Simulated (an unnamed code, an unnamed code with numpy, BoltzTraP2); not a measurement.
## Na3TeCl (invented, antiperovskite type): Seebeck coefficient, 900 K against p-type doping, fitted and tested on a withheld row

System: Na3TeCl (invented, antiperovskite type), 1 Cl, 1 Te and 3 Na in the cell, space group Pm-3m. Cell as run: a = 5.748, b = 5.748, c = 5.748 Å, angles 90.0, 90.0, 90.0°, 5 atoms. From the study “Band extrema and thermoelectric coefficients of Na3TeCl (invented, antiperovskite type)”.

Method: DFT PBEsol, scalar-relativistic, plane waves, PAW (unnamed code). Settings shared by all rows: cutoff 420 eV. The valence top is 3-fold degenerate, so holes have several branches whose masses depend on direction. Spin–orbit coupling, left out here, would split a branch off, which lowers the hole density of states and the p-type Seebeck coefficient. Semilocal functionals usually give gaps that are too small, and light masses that are too light along with them. Spin–orbit coupling is left out, which can shift and split bands of the heavier elements. The structure was built on a prototype and is not known to exist; its stability against other structures was not tested.

Boltzmann transport in rigid bands with a constant relaxation time, without phonon drag. Mean of the diagonal.

The table, with one value held back:

| p-type doping (cm⁻³) | Seebeck coefficient, 900 K (μV/K) |
| --- | --- |
| 1.000e17 | 1093.5 |
| 1.000e18 | 895.1 |
| 3.000e18 | 800.4 |
| 1.000e19 | 696.7 |
| 3.000e19 | ? |
| 1.000e20 | 498.3 |
| 3.000e20 | 403.7 |
| 1.000e21 | 300.2 |

**Question.** What Seebeck coefficient, 900 K should the row at p-type doping = 3.000e19 cm⁻³ hold? Fit a suitable law to the other rows.

**Law.** For a non-degenerate semiconductor the Seebeck coefficient moves by (k/e) ln 10 = 198 μV/K for each decade of carriers, a straight line in log10 n. Only rows with |S| over 200 μV/K (a picked bound, near the onset of degeneracy) and past any maximum of |S| are used. In symbols, S = c0 + c1 log10 n, with Seebeck coefficient, 900 K in μV/K.

**Fit.** Least squares on 7 rows: the means are 19.1363 for log10 n and 669.7 for the value; the sums about the means are Sxx = 12.325 and Sxy = -2444.64. So c1 = Sxy/Sxx = -198.347 and c0 = 669.7 − c1 × 19.1363 = 4465.33.

| p-type doping (cm⁻³) | log10 n | computed | fit | computed − fit |
| --- | --- | --- | --- | --- |
| 1.000e17 | 17 | 1093.5 | 1093.43 | 0.07 |
| 1.000e18 | 18 | 895.1 | 895.08 | 0.02 |
| 3.000e18 | 18.477 | 800.4 | 800.47 | -0.07 |
| 1.000e19 | 19 | 696.7 | 696.74 | -0.04 |
| 1.000e20 | 20 | 498.3 | 498.39 | -0.09 |
| 3.000e20 | 20.477 | 403.7 | 403.78 | -0.08 |
| 1.000e21 | 21 | 300.2 | 300.04 | 0.16 |

The slope is -198 μV/K a decade, 100 % of the non-degenerate 198.

**Prediction.** At p-type doping = 3.000e19 cm⁻³, log10 n = 19.477, so the law predicts 602.13 μV/K. The computed value is 602.0 μV/K, 0.13 below the prediction (under 0.1 % of it). The row lies between fitted rows, so this is an interpolation. The miss is 1.5 times the rms residual of the fit, 0.08.

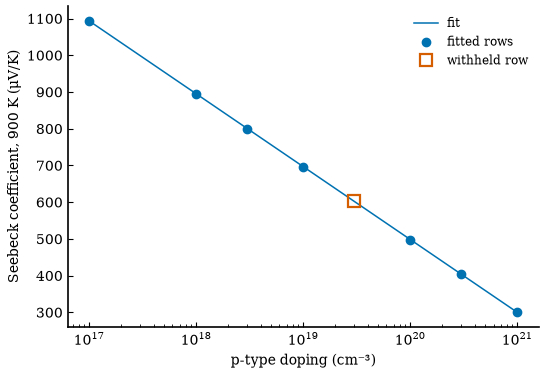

The rows, the fitted law and the withheld row.

Measured cost of this study's runs, whether or not they are used above (unnamed code, PBEsol, Na3TeCl, 5 atoms, k-mesh 4×4×4, cutoff 420 eV), all on 4 threads of Arm Neoverse V2, shared host:

| run | dense mesh | runs | wall time |
| --- | --- | --- | --- |
| SCF | – | 2 | 0.95 to 1.1 s each |
| cell relaxation | – | 3 | 2.1 to 8.2 s each |
| SCF, dense-mesh levels and bands, from a saved state | 10×10×10 | 1 | 5.5 s |
| SCF and states at listed k-points, from a saved state | – | 1 | 10 s |

[Hosts, paths, dates, database ids (printed as entryN), source tags and the programs' standing remarks are cut or masked in the printed files.]
